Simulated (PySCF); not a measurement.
```xyz
15

C    -2.0110   -0.8207    0.3140
O    -0.7640   -0.5357    0.9289
C     0.0746    0.1996    0.1305
C     0.3508    1.6696    0.0473
C     1.4690    0.6992    0.3076
C     1.1479   -0.2456   -0.8216
O     1.5953   -1.5556   -0.7916
H    -1.8702   -1.3665   -0.6238
H    -2.5682    0.0996    0.1149
H    -2.5609   -1.4381    1.0209
H     0.0262    2.2776    0.8807
H     0.2939    2.1678   -0.9147
H     2.1924    0.6520    1.0920
H     1.1622    0.1113   -1.8479
H     1.4575   -1.9066    0.0972
```

Geometry: GFN2-xTB, NEB image 0 of 0 to 8.

Method: PBE0/pcSseg-1, SCF density, gas phase, non-relativistic (PySCF).

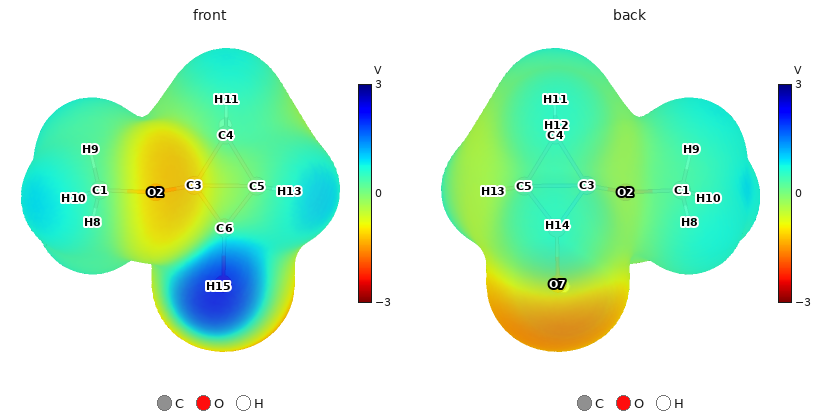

C$_{5}$H$_{8}$O$_{2}$. The molecular electrostatic potential painted on the density surface at 0.002 e/bohr³, seen from the front and from behind; red is negative and blue positive.

> Where is the surface potential most negative and most positive?

The most negative region (about −1.6 V) lies over O7, the most positive (about +2.0 V) over H15. O7 is a likely acceptor of a hydrogen bond.

Run time: the PBE0/pcSseg-1 NMR shielding run behind this (15 atoms in its input) took 19 s on one thread of Intel Xeon Platinum 8488C, with a peak memory of 0.74 GiB. The host was shared, so the time is rough.
